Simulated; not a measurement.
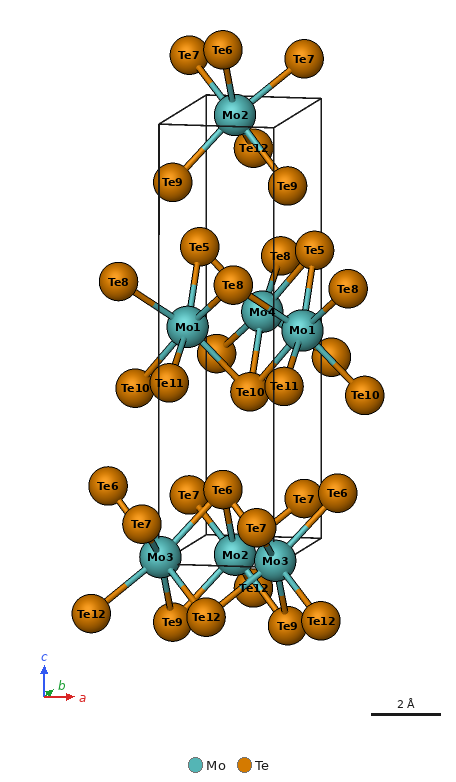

Fig. 1: The input geometry (ball-and-stick view of the cell of the calculation, seen slightly off an axis; bonded neighbours outside the cell are drawn too; atoms are numbered from 1 in the order of the input).

## Band-structure calculation, with input and output: MoTe2

MoTe2 (Pmn2₁, 12 atoms in the cell), computed with DFT PBE+D3(BJ), scalar-relativistic, plane waves, PAW, no spin polarisation.

Figures and captions count atoms from 1; the log counts them from 0 in places.

Input:
```yaml
crystal:
  lattice:
    - [3.4515190647, 0.0, 0.0]
    - [0.0, 6.3136467083, 0.0]
    - [0.0, 0.0, 13.0225441755]
  atoms:
    - { symbol: Mo, position: [0.0, 0.6059258878, 0.4988117055] }
    - { symbol: Mo, position: [0.5, 0.3940741122, 0.9988117055] }
    - { symbol: Mo, position: [0.0, 0.0307696696, 0.0132814544] }
    - { symbol: Mo, position: [0.5, 0.9692303304, 0.5132814544] }
    - { symbol: Te, position: [0.0, 0.8613120359, 0.6639101208] }
    - { symbol: Te, position: [0.5, 0.1386879641, 0.1639101208] }
    - { symbol: Te, position: [0.0, 0.6414481377, 0.1141919217] }
    - { symbol: Te, position: [0.5, 0.3585518623, 0.6141919217] }
    - { symbol: Te, position: [0.0, 0.2911935048, 0.8483163743] }
    - { symbol: Te, position: [0.5, 0.7088064952, 0.3483163743] }
    - { symbol: Te, position: [0.0, 0.2170500715, 0.3973094231] }
    - { symbol: Te, position: [0.5, 0.7829499285, 0.8973094231] }
basis:
  ecutwfc: 420
kpoints:
  mp_grid: { grid: [10, 6, 4] }
  band_path:
    path:
      - [[0.0, 0.0, 0.0], [0.5, 0.0, 0.0], [0.5, 0.5, 0.0], [0.0, 0.5, 0.0], [0.0, 0.0, 0.0], [0.0, 0.0, 0.5], [0.5, 0.0, 0.5], [0.5, 0.5, 0.5], [0.0, 0.5, 0.5], [0.0, 0.0, 0.5]]
      - [[0.5, 0.0, 0.0], [0.5, 0.0, 0.5]]
      - [[0.0, 0.5, 0.0], [0.0, 0.5, 0.5]]
      - [[0.5, 0.5, 0.0], [0.5, 0.5, 0.5]]
    npoints: 12
hamiltonian:
  xc: pbe
  dispersion: d3bj
scf:
  occupations: { method: fermi_dirac, width: 0.1 }
  n_extra_bands: 6
output:
  forces: true
  stress: true
  eigenvalues: true
```

Run on 8 threads of Arm Neoverse V2, 128 GiB of memory available, shared host.

Command:
```bash
dft run input.yaml --threads 8 --pin off --max-ram 22528MiB --backend cpu --events-out ev --progress --plain --runs-dir out
```

The program's output:
```
scf.n_extra_bands = 6 over 92 filled bands (N_el = 184.0): the run solves 98 bands
Engine: dft, aarch64-unknown-linux-gnu
Pseudopotentials: kind: paw
Pseudopotential: Mo, paw, valence charge 14, recommended cutoff 420 eV (normal), Mo.paw
Pseudopotential: Te, paw, valence charge 16, recommended cutoff 420 eV (normal), Te.paw
Functional definition: PBE
  parameter kappa = 0.804
  parameter beta = 0.06672455060314922
  exchange = pbe_x(kappa = kappa, mu = beta*pi^2/3)
  correlation = pbe_c(beta = beta)
Crystal: 12 atoms, lattice volume = 283.783 Å³
Basis set: ecut = 420 eV, 5541 PW (Γ), exchange–correlation on 48×90×180 points (8 copies of the dense FFT grid, shifted against one another)
Bands: 98, of which v1, the nominal top of the filled ones, is band 92 counted from 1 (91 counted from 0)
Symmetry: 4 space group operations
Space group: Pmn21 (ITA 31), of the structure as read, at distance tolerance 6.6e-5 Å
k-points: 72 of 240 (time reversal used)
Non-local potential: Mo, projectors of the file, l = 0: 3, l = 1: 2, l = 2: 2, l = 3: 1
Non-local potential: Te, projectors of the file, l = 0: 2, l = 1: 2, l = 2: 2, l = 3: 2
PAW form: soft (Blöchl's): semilocal exchange-correlation on the pseudo side does not see the compensation charge
PAW one-centre angular grid: Mo, 590 points (default); XC on 64 Gauss nodes
PAW one-centre angular grid: Te, 590 points (default); XC on 64 Gauss nodes
Initial density: superposition of atomic densities (neutral atoms: chi_scale 0, normalization atom), corrected by the library's trained network
Initial wavefunctions: pseudopotential atomic-orbital guess
Functional: x = pbe(κ = 0.804, μ = 0.2195149727645171), c = pbe(β = 0.06672455060314922)
SCF iter   1: F=—  HF=-75673.051488 eV  |F-HF|=—  |Δ(HF+E_count)|=         —  Δρ=3.94e-3  dr2=1.61e-2  ethr=1.77e-3  ⟨swp⟩=6.0  Hψ=26759  notcnv=0
preconditioner: auto → Kerker (q_TF=auto, 2.538 Å⁻¹)  [metal: Δε(μ)=0.016 eV  Ē_g=5.858 eV  σ=0.100 eV  W_gap=0.04  n_scr=84 (ndim 8)  ℏωp=18.7 eV  f_vac=0.005  D(μ)=4.35/eV (n_scr^D=16)]
SCF iter   2: F=—  HF=-75673.060453 eV  |F-HF|=—  |Δ(HF+E_count)|=   8.96e-3  Δρ=2.31e-3  dr2=5.51e-3  ethr=8.75e-6  ⟨swp⟩=2.0  Hψ=11522  notcnv=0
SCF iter   3: F=—  HF=-75673.065121 eV  |F-HF|=—  |Δ(HF+E_count)|=   4.67e-3  Δρ=2.85e-4  dr2=2.93e-4  ethr=2.99e-6  ⟨swp⟩=2.0  Hψ=9091  notcnv=0
SCF iter   4: F=—  HF=-75673.065178 eV  |F-HF|=—  |Δ(HF+E_count)|=   5.71e-5  Δρ=1.07e-4  dr2=4.47e-5  ethr=1.59e-7  ⟨swp⟩=2.0  Hψ=9529  notcnv=0
SCF iter   5: F=—  HF=-75673.065159 eV  |F-HF|=—  |Δ(HF+E_count)|=   1.92e-5  Δρ=2.91e-5  dr2=6.53e-6  ethr=2.43e-8  ⟨swp⟩=2.0  Hψ=9695  notcnv=0
SCF iter   6: F=—  HF=-75673.065160 eV  |F-HF|=—  |Δ(HF+E_count)|=   1.06e-6  Δρ=1.14e-5  dr2=1.33e-6  ethr=3.55e-9  ⟨swp⟩=2.0  Hψ=9225  notcnv=0
SCF iter   7: F=—  HF=-75673.065160 eV  |F-HF|=—  |Δ(HF+E_count)|=   7.19e-9  Δρ=4.35e-6  dr2=1.63e-7  ethr=7.23e-10  ⟨swp⟩=2.0  Hψ=9106  notcnv=0
SCF iter   8: F=-75673.065160 eV  HF=-75673.065160 eV  |F-HF|=7.32e-9  |Δ(HF+E_count)|=   1.31e-8  Δρ=1.55e-6  dr2=1.78e-8  ethr=5.43e-11  ⟨swp⟩=5.0  Hψ=26875  notcnv=0
SCF 1 converged in 8 iterations: F = -75673.065160 eV  dr2 = 1.78e-8
  greatest PAW one-centre occupation: 0.998 electrons in one spin orbital (limit 2), on the Mo atom at site 1 (counted from 0), in its partial waves of l = 0
```

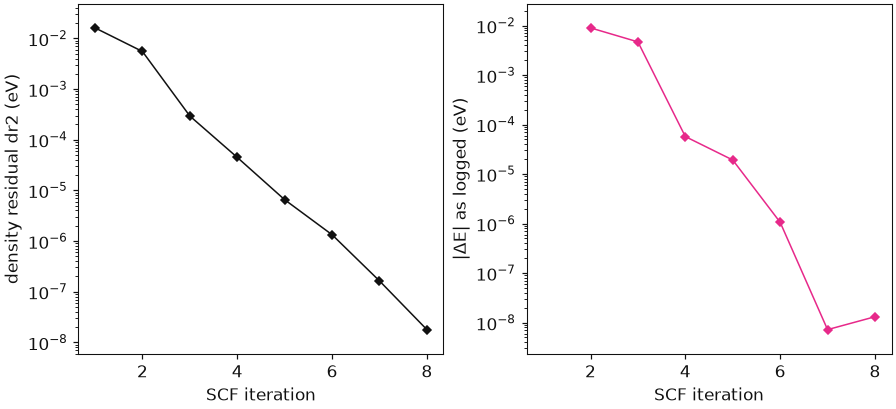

Fig. 2: Convergence of the self-consistent field: density residual dr2 and size of the energy change against the SCF iteration. The residual falls at every step.

```
NSCF: frozen V_eff on 148 k-points
SCF converged after 8 iterations
Free energy (F): -75673.065160 eV
Harris-Foulkes:  -75673.065160 eV  (|F-HF|=7.32e-9)
Internal energy: -75672.920857 eV  (E = F + TS)
E sigma→0 (E₀):  -75672.993008 eV
Entropy (-TS):   -0.144304 eV (-12.025 meV/atom)
Fermi energy:    13.818356 eV
--- Per-component energies (eV) ---
  E_band       = -2116.152983
  E_kinetic    = 3225.540698
  E_local      = -13427.316360  (includes V_loc(G=0)·N_el)
  E_nonlocal   = -1905.825083
  E_hartree    = 7685.342714
  E_xc         = -1735.253641
  E_vxc        = -1758.970612  (∫ρ·V_xc dr)
  E_paw        = -50107.595065  (= ΣΔE_a)
  E_vpaw       = -3620.257721  (= ΣTr[D̂ρ^β])
  E_aug_tail   = -0.001257  (compensation charges beyond the density's cutoff)
  E_ewald      = -19401.014542
  E_disp       = -6.798320  (pairwise vdW)
  E_smearing   = -0.144304  (= −TS)
  E_closure    = 0.000000  (closes the sum)
  Σ components = -75673.065160   (vs F -75673.065160, Δ=0.00e0)
--- Forces (eV/Å), atoms counted from 1 ---
  atom   1  Mo    -0.00000000    -0.00017706     0.00114928
  atom   2  Mo     0.00000000     0.00017706     0.00114928
  atom   3  Mo    -0.00000000     0.00130915    -0.00121116
  atom   4  Mo     0.00000000    -0.00130915    -0.00121116
  atom   5  Te     0.00000000     0.00053891     0.00010559
  atom   6  Te    -0.00000000    -0.00053891     0.00010559
  atom   7  Te     0.00000000     0.00002814    -0.00059795
  atom   8  Te    -0.00000000    -0.00002814    -0.00059795
  atom   9  Te     0.00000000    -0.00143171    -0.00026887
  atom  10  Te    -0.00000000     0.00143171    -0.00026887
  atom  11  Te     0.00000000    -0.00047657     0.00082030
  atom  12  Te    -0.00000000     0.00047657     0.00082030
  max |Σ_I F_I| component: 5.63e-6 eV/Å
--- Stress (GPa, compression-positive) ---
        1.500504      -0.000000      -0.000000
       -0.000000       1.494937      -0.000000
       -0.000000      -0.000000       1.502786
  P = ⅓ Tr σ = 1.4994 GPa (14.994 kbar)
--- Band table (eV; the first three rows and the last of 72) ---
  k-point 0: bands = ["-47.2859", "-47.2859", "-47.2234", "-47.2234", "-23.3675", "-23.3665", "-23.3573", "-23.3559", "-23.3493", "-23.3479", "-23.3397", "-23.3385", "-23.3294", "-23.3287", "-23.3192", "-23.3162", "-23.3097", "-23.3094", "-23.3076", "-23.3071", "-23.3035", "-23.3034", "-23.3021", "-23.3008", "-23.2969", "-23.2949", "-23.2922", "-23.2901", "-23.2866", "-23.2861", "-23.2855", "-23.2836", "-23.2669", "-23.2666", "-23.2565", "-23.2565", "-23.2371", "-23.2366", "-23.2283", "-23.2283", "-23.2216", "-23.2208", "-23.2164", "-23.2161", "-21.5527", "-21.5526", "-21.4416", "-21.4416", "-21.4399", "-21.4398", "-21.2878", "-21.2877", "-21.2716", "-21.2716", "-21.1248", "-21.1248", "0.1867", "0.7807", "1.0713", "2.0146", "2.1313", "2.3757", "2.5129", "2.8411", "7.4708", "7.5993", "8.0154", "8.3183", "8.9132", "9.2698", "9.3866", "9.5751", "9.9477", "11.0601", "11.0613", "11.1560", "11.2138", "11.2500", "11.5653", "11.6362", "11.7170", "11.9322", "12.3265", "12.4691", "12.7444", "12.9036", "13.1399", "13.3132", "13.4840", "13.5307", "13.9328", "14.2071", "14.2818", "14.4587", "14.5734", "14.7488", "14.8757", "15.6491"]
  k-point 1: bands = ["-47.2859", "-47.2859", "-47.2234", "-47.2234", "-23.3674", "-23.3667", "-23.3571", "-23.3561", "-23.3491", "-23.3481", "-23.3395", "-23.3387", "-23.3294", "-23.3288", "-23.3188", "-23.3167", "-23.3097", "-23.3094", "-23.3076", "-23.3072", "-23.3035", "-23.3034", "-23.3018", "-23.3009", "-23.2966", "-23.2952", "-23.2918", "-23.2903", "-23.2866", "-23.2862", "-23.2853", "-23.2838", "-23.2669", "-23.2667", "-23.2565", "-23.2565", "-23.2370", "-23.2367", "-23.2283", "-23.2283", "-23.2215", "-23.2209", "-23.2164", "-23.2161", "-21.5526", "-21.5526", "-21.4416", "-21.4416", "-21.4399", "-21.4398", "-21.2878", "-21.2877", "-21.2716", "-21.2716", "-21.1248", "-21.1248", "0.2341", "0.5902", "1.3134", "1.9451", "2.1325", "2.2176", "2.6513", "2.8246", "7.5318", "7.7384", "7.8805", "8.4244", "8.7705", "8.8338", "9.4710", "9.7940", "10.1595", "11.0827", "11.1658", "11.1821", "11.1974", "11.1990", "11.2254", "11.7912", "11.7924", "11.8712", "12.3277", "12.4178", "12.7831", "12.9569", "13.1113", "13.1221", "13.5612", "13.7466", "13.8417", "14.2242", "14.2807", "14.3584", "14.6026", "14.7267", "15.0282", "15.6358"]
  k-point 2: bands = ["-47.2859", "-47.2859", "-47.2234", "-47.2234", "-23.3670", "-23.3670", "-23.3566", "-23.3566", "-23.3486", "-23.3486", "-23.3391", "-23.3391", "-23.3291", "-23.3291", "-23.3178", "-23.3178", "-23.3096", "-23.3096", "-23.3074", "-23.3074", "-23.3034", "-23.3034", "-23.3013", "-23.3013", "-23.2959", "-23.2959", "-23.2911", "-23.2911", "-23.2864", "-23.2864", "-23.2846", "-23.2846", "-23.2668", "-23.2668", "-23.2565", "-23.2565", "-23.2369", "-23.2369", "-23.2283", "-23.2283", "-23.2212", "-23.2212", "-23.2162", "-23.2162", "-21.5526", "-21.5526", "-21.4416", "-21.4416", "-21.4399", "-21.4399", "-21.2877", "-21.2877", "-21.2716", "-21.2716", "-21.1248", "-21.1248", "0.3732", "0.3732", "1.6678", "1.6678", "2.1435", "2.1435", "2.7672", "2.7672", "7.6818", "7.6818", "8.1328", "8.1328", "8.6760", "8.6760", "9.6415", "9.6415", "10.7137", "10.7137", "11.1406", "11.1406", "11.1908", "11.1908", "11.4760", "11.4760", "11.9169", "11.9169", "12.3453", "12.3453", "12.9076", "12.9076", "13.0581", "13.0581", "13.6710", "13.6710", "14.0786", "14.0786", "14.2868", "14.2868", "14.6682", "14.6682", "15.3093", "15.3093"]
  k-point 71: bands = ["-47.2509", "-47.2509", "-47.2461", "-47.2461", "-23.3723", "-23.3723", "-23.3552", "-23.3552", "-23.3384", "-23.3384", "-23.3370", "-23.3370", "-23.3226", "-23.3226", "-23.3209", "-23.3209", "-23.3129", "-23.3129", "-23.3082", "-23.3082", "-23.3010", "-23.3010", "-23.2998", "-23.2998", "-23.2925", "-23.2925", "-23.2855", "-23.2855", "-23.2798", "-23.2798", "-23.2761", "-23.2761", "-23.2687", "-23.2687", "-23.2679", "-23.2679", "-23.2313", "-23.2313", "-23.2310", "-23.2310", "-23.2178", "-23.2178", "-23.2172", "-23.2172", "-21.5845", "-21.5845", "-21.5736", "-21.5736", "-21.3633", "-21.3633", "-21.3566", "-21.3566", "-21.1850", "-21.1850", "-21.1841", "-21.1841", "2.5164", "2.5164", "2.6545", "2.6545", "2.8985", "2.8985", "2.9598", "2.9598", "7.5490", "7.5490", "7.6160", "7.6160", "8.5228", "8.5228", "8.6585", "8.6585", "9.9365", "9.9365", "10.1706", "10.1706", "10.9353", "10.9353", "10.9965", "10.9965", "11.3854", "11.3854", "11.4710", "11.4710", "11.7526", "11.7526", "11.9159", "11.9159", "12.6215", "12.6215", "12.7286", "12.7286", "14.7430", "14.7430", "14.8743", "14.8743", "15.3554", "15.3554"]
```

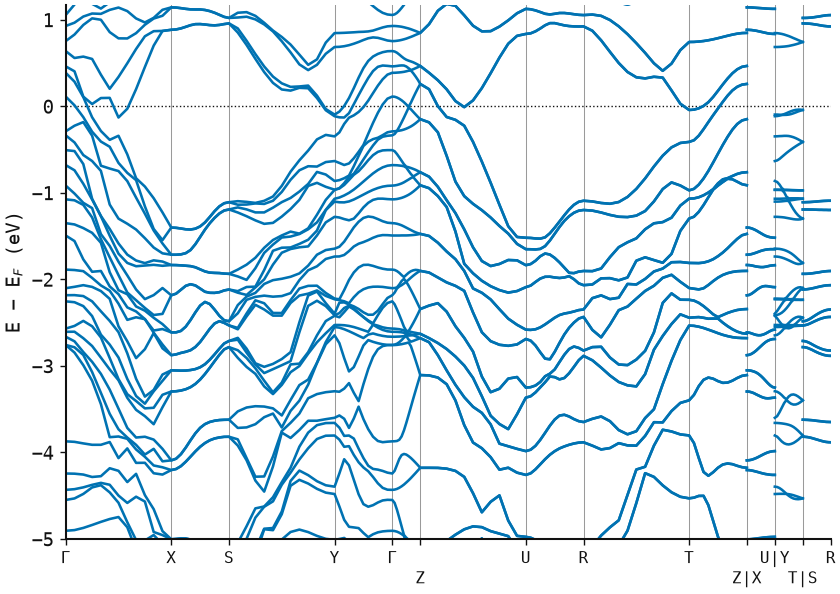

Fig. 3: Band structure along Γ–X–S–Y–Γ–Z–U–R–T–Z|X–U|Y–T|S–R, with energies from the Fermi level. Bands cross the Fermi level: a metal at this level of theory.

Key numbers:

```tsv
quantity	value
outcome	converged
space group (tolerance 0.01 Å)	Pmn2₁ (31)
electrons treated	184
free energy	−75673.0652 eV
Fermi energy	13.818 eV
gap on the k-point mesh	none (metallic)
pressure	1.50 GPa
largest force (length of the vector)	0.002 eV/Å
wall time	65 s (CPU time 8.5 min)
peak memory	2.8 GiB
```

Remarks:

Results for this metal are sensitive to the k-point mesh.
